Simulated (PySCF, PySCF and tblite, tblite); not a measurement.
**FGeH₅O₃Si₂: conformers and averaged spectra**

Which conformers does FGeH₅O₃Si₂ (`F[Si@@H]1O[SiH2][O][GeH2][O]1`) populate, and what do their averaged NMR parameters look like?

Computed with tblite 0.8.0 (tight binding) and PySCF 2.14.0 (DFT, with response routines of our own); each step states its level. Atoms count from 0 throughout.

## 1. The starting structure

12 atoms, charge 0, multiplicity 1; geometry from: UFF geometry.

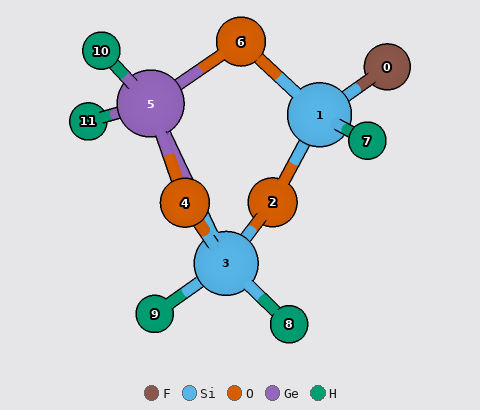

The starting geometry (fluorine brown, silicon blue, oxygen orange, germanium purple, hydrogen teal), atoms numbered.

## 2. GFN2-xTB relaxation, conformer 1

Job settings and geometry (Å):

```
{"job": {"xc": "GFN2-xTB", "basis": "xTB", "kind": "relax"}, "charge": 0, "multiplicity": 1}
F     -0.881400     2.836200    -1.280700
Si    -0.292500     1.315100    -0.911500
O     -1.477100     0.435700    -0.019400
Si    -1.007700    -1.213200    -0.036100
O      0.705600    -1.430100    -0.004200
Ge     1.360600    -0.053800     0.929500
O      1.141700     1.494600     0.040800
H      0.046000     0.627200    -2.158200
H     -1.548200    -1.875300    -1.226100
H     -1.582200    -1.883700     1.159000
H      2.876800    -0.284700     1.166600
H      0.659700     0.031400     2.314300
```

Command:

```
$ OMP_NUM_THREADS=1 python ens_run.py task.json out
```

The driver reads the study from task.json and runs its stages one after another.

Log:

```text
step      E/eV     max force
  0    -684.48502    3.074
  1    -684.90129    2.253
  2    -685.22601    1.859
  3    -685.30117    0.700
  4    -685.35129    0.534
  5    -685.39039    0.711
  6    -685.44006    0.575
  7    -685.49400    0.824
  8    -685.54782    0.826
  9    -685.59279    0.598
 10    -685.63101    0.524
 11    -685.66505    0.517
 12    -685.69402    0.400
 13    -685.72476    0.614
 14    -685.76438    0.645
 15    -685.80741    0.688
 16    -685.84417    0.658
 17    -685.86743    0.379
 18    -685.88455    0.500
 19    -685.90783    0.553
 20    -685.93586    0.613
 21    -685.96228    0.442
 22    -685.97980    0.312
 23    -685.99291    0.358
 24    -686.00215    0.282
 25    -686.01395    0.238
 26    -686.02523    0.224
 27    -686.03602    0.191
 28    -686.04224    0.219
 29    -686.04582    0.146
 30    -686.04831    0.191
 31    -686.05075    0.131
 32    -686.05468    0.161
 33    -686.05715    0.173
 34    -686.06132    0.156
 35    -686.06373    0.098
 36    -686.06499    0.062
 37    -686.06546    0.050
 38    -686.06574    0.053
 39    -686.06607    0.060
 40    -686.06651    0.061
 41    -686.06699    0.062
 42    -686.06731    0.040
 43    -686.06743    0.021
 44    -686.06743    0.021
 45    -686.06746    0.017
 46    -686.06756    0.021
 47    -686.06759    0.022
 48    -686.06764    0.012
 49    -686.06766    0.011
 50    -686.06767    0.014
 51    -686.06770    0.018
 52    -686.06773    0.021
 53    -686.06776    0.019
 54    -686.06779    0.017
 55    -686.06782    0.015
 56    -686.06784    0.015
 57    -686.06787    0.019
 58    -686.06790    0.021
 59    -686.06793    0.020
 60    -686.06797    0.017
 61    -686.06801    0.023
 62    -686.06806    0.024
 63    -686.06811    0.028
 64    -686.06816    0.025
 65    -686.06820    0.016
 66    -686.06824    0.017
 67    -686.06826    0.017
 68    -686.06828    0.017
 69    -686.06829    0.013
 70    -686.06830    0.010
 71    -686.06831    0.009
 72    -686.06831    0.006
 73    -686.06832    0.006
 74    -686.06832    0.005
 75    -686.06832    0.003
```

Gain 1.583 eV; displacement 0.72 Å root mean square.

## 3. Shieldings, conformer 1: PBE0/pcSseg-1 in benzene

Job settings and geometry (Å):

```
{"job": {"xc": "PBE0", "basis": "pcSseg-1", "solvent": "benzene", "kind": "nmr", "pop": true}, "charge": 0, "multiplicity": 1}
F     -1.139837     2.552112    -0.454383
Si    -0.289648     1.321548    -1.014098
O     -1.245180     0.031918    -0.909374
Si    -1.109865    -1.341764    -0.044525
O      0.271904    -1.321914     0.825799
Ge     1.451035    -0.067351     1.058306
O      1.015097     1.190553    -0.066857
H      0.135708     1.527122    -2.373387
H     -0.959550    -2.413518    -1.015996
H     -2.219223    -1.351217     0.896019
H      2.782291    -0.605344     0.621948
H      1.308466     0.477169     2.450521
```

Log:

```text
coarse grid: 53440 points
cycle   1  E = -2983.3584915063  dE =  5.605e-01  |g| = 1.577e+00  |ddm| = 3.599e+00
cycle   2  E = -2982.9251148803  dE =  4.334e-01  |g| = 2.205e+00  |ddm| = 2.254e+00
cycle   3  E = -2983.6831586655  dE = -7.580e-01  |g| = 1.937e-01  |ddm| = 1.544e+00
cycle   4  E = -2983.6883827312  dE = -5.224e-03  |g| = 9.083e-02  |ddm| = 1.757e-01
cycle   5  E = -2983.6894441316  dE = -1.061e-03  |g| = 2.222e-02  |ddm| = 6.081e-02
cycle   6  E = -2983.6895182149  dE = -7.408e-05  |g| = 4.764e-03  |ddm| = 1.508e-02
cycle   7  E = -2983.6895209108  dE = -2.696e-06  |g| = 1.526e-03  |ddm| = 3.524e-03
final grid: 108984 points
cycle   8  E = -2983.6894066706  dE =  3.543e-07  |g| = 2.248e-03  |ddm| = 2.518e-03
cycle   9  E = -2983.6894054153  dE =  1.255e-06  |g| = 3.589e-03  |ddm| = 3.253e-03
cycle  10  E = -2983.6894074463  dE = -2.031e-06  |g| = 2.129e-04  |ddm| = 2.054e-03
cycle  11  E = -2983.6894074535  dE = -7.190e-09  |g| = 5.054e-05  |ddm| = 1.574e-04
cycle  12  E = -2983.6894074539  dE = -4.229e-10  |g| = 3.694e-06  |ddm| = 3.766e-05
converged SCF energy = -2983.6894074539

GIAO shielding tensors (ppm)
atom      isotropic    diamagn.    paramagn.     s11        s22        s33       span
  0 F      311.514     468.856    -157.342    263.159    274.629    396.753    133.594
  1 Si     418.574     881.134    -462.560    407.159    414.302    434.259     27.100
  2 O      233.280     402.157    -168.877    199.627    222.380    277.833     78.205
  3 Si     383.622     881.002    -497.380    366.532    383.309    401.025     34.493
  4 O      266.136     405.539    -139.403    205.104    231.507    361.798    156.694
  5 Ge    1340.319    2757.059   -1416.739   1279.835   1345.175   1395.948    116.113
  6 O      251.967     404.698    -152.731    212.367    227.337    316.196    103.828
  7 H       27.203      29.594      -2.391     23.503     23.808     34.299     10.796
  8 H       26.487      29.567      -3.079     22.799     23.886     32.777      9.978
  9 H       26.450      29.636      -3.186     22.807     23.848     32.696      9.889
 10 H       26.041      28.308      -2.266     19.667     20.182     38.275     18.609
 11 H       25.916      28.485      -2.570     19.620     20.153     37.974     18.354
```

Wall time 49 s (1 thread of Arm Neoverse N1, shared host); peak memory 1 GiB.

In short: HOMO -8.62 eV, LUMO 0.49 eV; dipole 2.38 D.

## 4. Averages: properties at PBE0/pcSseg-1 in benzene

Job settings and geometry (Å):

```
{"job": {"study": "conf", "smiles": "F[Si@@H]1O[SiH2][O][GeH2][O]1", "search": {"seed": 7677, "n_embed": 60, "ff_keep": 14, "window": 3.0, "nmax": 10, "temps": [250, 273.15, 298.15, 323.15, 373.15], "t_ref": 298.15, "order": 0.002}, "level": {"nmr": {"xc": "PBE0", "basis": "pcSseg-1", "solvent": "benzene"}}, "kind": "conf"}, "charge": 0, "multiplicity": 1}
F     -1.139837     2.552112    -0.454383
Si    -0.289648     1.321548    -1.014098
O     -1.245180     0.031918    -0.909374
Si    -1.109865    -1.341764    -0.044525
O      0.271904    -1.321914     0.825799
Ge     1.451035    -0.067351     1.058306
O      1.015097     1.190553    -0.066857
H      0.135708     1.527122    -2.373387
H     -0.959550    -2.413518    -1.015996
H     -2.219223    -1.351217     0.896019
H      2.782291    -0.605344     0.621948
H      1.308466     0.477169     2.450521
```

Log:

```text
conformer  sym    E(xTB)   E(DFT)   G(298.15 K)  weight  dipole/D
    1     C1      0.000    0.000    0.000   1.0000    2.379

mean shielding (ppm) by class
class atoms           250 K   273.15 K   298.15 K   323.15 K   373.15 K
  0 F  0            311.514    311.514    311.514    311.514    311.514
  1 Si 1            418.574    418.574    418.574    418.574    418.574
  2 O  2             233.28     233.28     233.28     233.28     233.28
  3 Si 3            383.622    383.622    383.622    383.622    383.622
  4 O  4            266.136    266.136    266.136    266.136    266.136
  5 Ge 5           1340.319   1340.319   1340.319   1340.319   1340.319
  6 O  6            251.967    251.967    251.967    251.967    251.967
  7 H  7             27.203     27.203     27.203     27.203     27.203
  8 H  8             26.487     26.487     26.487     26.487     26.487
  9 H  9              26.45      26.45      26.45      26.45      26.45
 10 H  10            26.041     26.041     26.041     26.041     26.041
 11 H  11            25.916     25.916     25.916     25.916     25.916
```

The search (ETKDG and KDG, UFF, GFN2-xTB) embedded 60 structures, kept 8 distinct ones after the force field and 1 after xTB; 1 was carried on (window 3.0 kcal/mol at the search's own energies). Energies: PBE0/pcSseg-1 in benzene with D3(BJ).

The conformers at 298 K:

| no. | group | mirror pair | ΔE xTB | ΔE DFT | ΔG | weight (%) | μ (D) | A, B, C (GHz) |
| --- | --- | --- | --- | --- | --- | --- | --- | --- |
| 1 | C1 | no | 0.00 | 0.00 | 0.00 | 100.0 | 2.38 | 1.80, 1.16, 0.77 |

Energies in kcal/mol. ΔG holds xTB vibrations and rotation, symmetry numbers and mirror pairs.

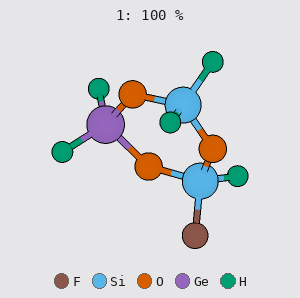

The one conformer.

Shifts against references run at the same level (¹⁹F CFCl3 172.7, ²⁹Si TMS 349.1, ¹⁷O H2O 340.1, ¹H TMS 31.70 ppm of shielding), by class of atoms, at 298 K:

| atoms | environment | average |
| --- | --- | --- |
| H11 | hydrogen on a germanium bonded to 2 O, in a 6-membered ring | 5.79 |
| H10 | hydrogen on a germanium bonded to 2 O, in a 6-membered ring | 5.66 |
| H9 | hydrogen on a silicon bonded to 2 O, in a 6-membered ring | 5.25 |
| H8 | hydrogen on a silicon bonded to 2 O, in a 6-membered ring | 5.22 |
| H7 | hydrogen on a silicon bonded to F, 2 O, in a 6-membered ring | 4.50 |
| F0 | fluorine bonded to Si | -138.9 |
| Si3 | silicon bonded to 2 O, 2 H, in a 6-membered ring | -34.6 |
| Si1 | silicon bonded to F, 2 O, H, in a 6-membered ring | -69.5 |
| O2 | oxygen bonded to 2 Si, in a 6-membered ring | 106.8 |
| O6 | oxygen bonded to Ge, Si, in a 6-membered ring | 88.2 |
| O4 | oxygen bonded to Ge, Si, in a 6-membered ring | 74.0 |
| Ge5 | germanium bonded to 2 O, 2 H, in a 6-membered ring | 1340 (σ) |

Effective distances for nuclear Overhauser effects, ⟨r⁻⁶⟩^(−1/6) over all pairs of two classes (Å): H8···H9 2.52; H10···H11 2.59.

## 5. Shieldings, conformer 1: LDA/pcSseg-1 in methanol

The job, as its differences from that of step 3:

```diff
@@ -1,2 +1,2 @@
-{"job": {"xc": "PBE0", "basis": "pcSseg-1", "solvent": "benzene", "kind": "nmr", "pop": true}, "charge": 0, "multiplicity": 1}
+{"job": {"xc": "LDA", "basis": "pcSseg-1", "solvent": "methanol", "kind": "nmr", "pop": false}, "charge": 0, "multiplicity": 1}
 F     -1.139837     2.552112    -0.454383
```

Log:

```text
coarse grid: 53440 points
cycle   1  E = -2976.4210088128  dE =  6.658e-01  |g| = 1.924e+00  |ddm| = 3.689e+00
cycle   2  E = -2974.7997381965  dE =  1.621e+00  |g| = 3.521e+00  |ddm| = 3.738e+00
cycle   3  E = -2976.8306174453  dE = -2.031e+00  |g| = 5.128e-01  |ddm| = 3.125e+00
cycle   4  E = -2976.8701125930  dE = -3.950e-02  |g| = 1.981e-01  |ddm| = 4.466e-01
cycle   5  E = -2976.8738502201  dE = -3.738e-03  |g| = 9.638e-02  |ddm| = 1.706e-01
cycle   6  E = -2976.8752925314  dE = -1.442e-03  |g| = 1.893e-02  |ddm| = 6.643e-02
cycle   7  E = -2976.8753379249  dE = -4.539e-05  |g| = 8.065e-03  |ddm| = 1.645e-02
cycle   8  E = -2976.8753471116  dE = -9.187e-06  |g| = 2.265e-03  |ddm| = 5.620e-03
final grid: 108984 points
cycle   9  E = -2976.8751263670  dE =  2.050e-06  |g| = 4.326e-03  |ddm| = 4.765e-03
cycle  10  E = -2976.8751146004  dE =  1.177e-05  |g| = 9.567e-03  |ddm| = 8.935e-03
cycle  11  E = -2976.8751291720  dE = -1.457e-05  |g| = 9.952e-04  |ddm| = 6.241e-03
cycle  12  E = -2976.8751293279  dE = -1.559e-07  |g| = 1.497e-04  |ddm| = 7.282e-04
cycle  13  E = -2976.8751293315  dE = -3.604e-09  |g| = 3.334e-05  |ddm| = 1.271e-04
cycle  14  E = -2976.8751293316  dE = -1.210e-10  |g| = 3.848e-06  |ddm| = 1.939e-05
converged SCF energy = -2976.8751293316

GIAO shielding tensors (ppm)
atom      isotropic    diamagn.    paramagn.     s11        s22        s33       span
  0 F      287.106     468.536    -181.430    232.720    248.934    379.662    146.942
  1 Si     383.442     882.843    -499.402    369.143    379.968    401.214     32.071
  2 O      213.353     401.234    -187.881    178.250    197.455    264.354     86.104
  3 Si     343.578     882.563    -538.984    323.295    344.230    363.209     39.914
  4 O      246.919     404.556    -157.637    178.614    199.996    362.146    183.532
  5 Ge    1213.477    2757.582   -1544.105   1141.268   1225.336   1273.826    132.557
  6 O      229.758     403.856    -174.098    186.391    201.293    301.589    115.197
  7 H       26.211      29.018      -2.806     22.527     22.837     33.270     10.743
  8 H       25.446      28.983      -3.537     21.850     22.875     31.613      9.763
  9 H       25.407      29.091      -3.684     21.843     22.840     31.539      9.695
 10 H       24.861      27.613      -2.752     18.505     19.014     37.064     18.559
 11 H       24.718      27.821      -3.103     18.413     18.998     36.744     18.331
```

Run time: 23 s. Hardware: 1 thread of Arm Neoverse N1, shared host; peak memory 0.81 GiB.

This run: HOMO -7.15 eV, LUMO -0.65 eV; dipole 2.57 D.

## 6. Single-point energy, conformer 1: PBE0/6-311G** in methanol

The job, as its differences from that of step 5:

```diff
@@ -1,2 +1,2 @@
-{"job": {"xc": "LDA", "basis": "pcSseg-1", "solvent": "methanol", "kind": "nmr", "pop": false}, "charge": 0, "multiplicity": 1}
+{"job": {"xc": "PBE0", "basis": "6-311G**", "solvent": "methanol", "kind": "sp"}, "charge": 0, "multiplicity": 1}
 F     -1.139837     2.552112    -0.454383
```

Log:

```text
coarse grid: 53440 points
cycle   1  E = -2983.6640175919  dE = -6.514e-01  |g| = 2.074e+00  |ddm| = 3.122e+00
cycle   2  E = -2983.1909911265  dE =  4.730e-01  |g| = 2.392e+00  |ddm| = 2.309e+00
cycle   3  E = -2983.9896636940  dE = -7.987e-01  |g| = 4.287e-01  |ddm| = 1.770e+00
cycle   4  E = -2984.0166351357  dE = -2.697e-02  |g| = 1.603e-01  |ddm| = 3.172e-01
cycle   5  E = -2984.0198528297  dE = -3.218e-03  |g| = 2.673e-02  |ddm| = 1.022e-01
cycle   6  E = -2984.0199530101  dE = -1.002e-04  |g| = 1.182e-02  |ddm| = 2.127e-02
cycle   7  E = -2984.0199709715  dE = -1.796e-05  |g| = 2.209e-03  |ddm| = 7.163e-03
cycle   8  E = -2984.0199715877  dE = -6.162e-07  |g| = 7.538e-04  |ddm| = 1.643e-03
final grid: 108984 points
cycle   9  E = -2984.0200366677  dE =  6.235e-08  |g| = 1.174e-03  |ddm| = 1.568e-03
cycle  10  E = -2984.0200363242  dE =  3.435e-07  |g| = 1.880e-03  |ddm| = 1.770e-03
cycle  11  E = -2984.0200368711  dE = -5.469e-07  |g| = 1.273e-04  |ddm| = 1.128e-03
cycle  12  E = -2984.0200368733  dE = -2.236e-09  |g| = 1.032e-05  |ddm| = 7.210e-05
cycle  13  E = -2984.0200368733  dE = -1.091e-11  |g| = 4.817e-06  |ddm| = 9.344e-06
converged SCF energy = -2984.0200368733
```

Wall time 27 s (1 thread of Arm Neoverse N1, shared host); peak memory 0.74 GiB.

Key values: HOMO -8.51 eV, LUMO 0.38 eV; dipole 2.66 D.

## 7. Averages: properties at LDA/pcSseg-1 in methanol

Job settings and geometry (Å):

```
{"job": {"study": "conf", "smiles": "F[Si@@H]1O[SiH2][O][GeH2][O]1", "search": {"seed": 7677, "n_embed": 60, "ff_keep": 14, "window": 3.0, "nmax": 10, "temps": [250, 273.15, 298.15, 323.15, 373.15], "t_ref": 298.15, "order": 0.002}, "level": {"nmr": {"xc": "LDA", "basis": "pcSseg-1", "solvent": "methanol"}, "sp": {"xc": "PBE0", "basis": "6-311G**", "solvent": "methanol"}, "change": "LDA/pcSseg-1; solvent methanol; energies PBE0/6-311G**", "top": 4}, "kind": "conf"}, "charge": 0, "multiplicity": 1}
F     -1.139837     2.552112    -0.454383
Si    -0.289648     1.321548    -1.014098
O     -1.245180     0.031918    -0.909374
Si    -1.109865    -1.341764    -0.044525
O      0.271904    -1.321914     0.825799
Ge     1.451035    -0.067351     1.058306
O      1.015097     1.190553    -0.066857
H      0.135708     1.527122    -2.373387
H     -0.959550    -2.413518    -1.015996
H     -2.219223    -1.351217     0.896019
H      2.782291    -0.605344     0.621948
H      1.308466     0.477169     2.450521
```

Log:

```text
conformer  sym    E(xTB)   E(DFT)   G(298.15 K)  weight  dipole/D
    1     C1      0.000    0.000    0.000   1.0000    2.663

mean shielding (ppm) by class
class atoms           250 K   273.15 K   298.15 K   323.15 K   373.15 K
  0 F  0            287.106    287.106    287.106    287.106    287.106
  1 Si 1            383.442    383.442    383.442    383.442    383.442
  2 O  2            213.353    213.353    213.353    213.353    213.353
  3 Si 3            343.578    343.578    343.578    343.578    343.578
  4 O  4            246.919    246.919    246.919    246.919    246.919
  5 Ge 5           1213.477   1213.477   1213.477   1213.477   1213.477
  6 O  6            229.758    229.758    229.758    229.758    229.758
  7 H  7             26.211     26.211     26.211     26.211     26.211
  8 H  8             25.446     25.446     25.446     25.446     25.446
  9 H  9             25.407     25.407     25.407     25.407     25.407
 10 H  10            24.861     24.861     24.861     24.861     24.861
 11 H  11            24.718     24.718     24.718     24.718     24.718
```

Wall time 49 s (1 thread of Arm Neoverse N1, shared host). This counts the runs that the step sums up.

Against the first level, at 298 K (shieldings, ppm; largest changes first):

| atoms | PBE0/pcSseg-1 in benzene | LDA/pcSseg-1 in methanol | change |
| --- | --- | --- | --- |
| Ge5 | 1340 | 1213 | -127 |
| Si3 | 383.6 | 343.6 | -40.0 |
| Si1 | 418.6 | 383.4 | -35.1 |
| F0 | 311.5 | 287.1 | -24.4 |
| O6 | 252.0 | 229.8 | -22.2 |
| O2 | 233.3 | 213.4 | -19.9 |
| O4 | 266.1 | 246.9 | -19.2 |
| H11 | 25.92 | 24.72 | -1.20 |
| H10 | 26.04 | 24.86 | -1.18 |
| H9 | 26.45 | 25.41 | -1.04 |

Weights: from PBE0/pcSseg-1 in benzene energies 1: 100 %; from PBE0/6-311G** in methanol energies 1: 100 % (with a dispersion term where the level has one and the same thermal terms, so they don't follow from the SCF energies alone).

## 8. Results

| quantity | value |
| --- | --- |
| conformers | 1; the first in weight is no. 1 (C1), 100 % at 298 K |
| root-mean-square dipole | 2.38 D |
| averaged ¹H shifts (PBE0/pcSseg-1 in benzene) | 5.79, 5.66, 5.25, 5.22, 4.50 ppm |
| averaged ¹⁹F shifts (PBE0/pcSseg-1 in benzene) | -138.9 ppm |
| averaged ²⁹Si shifts (PBE0/pcSseg-1 in benzene) | -34.6, -69.5 ppm |

**Reading.** The search found one conformer in the window, so the averages are its own values. Spin-orbit coupling is left out, which matters at and beside the heavy atoms. Going from PBE0/pcSseg-1 in benzene to LDA/pcSseg-1 in methanol moves Ge5 most, by 127 ppm of raw shielding.
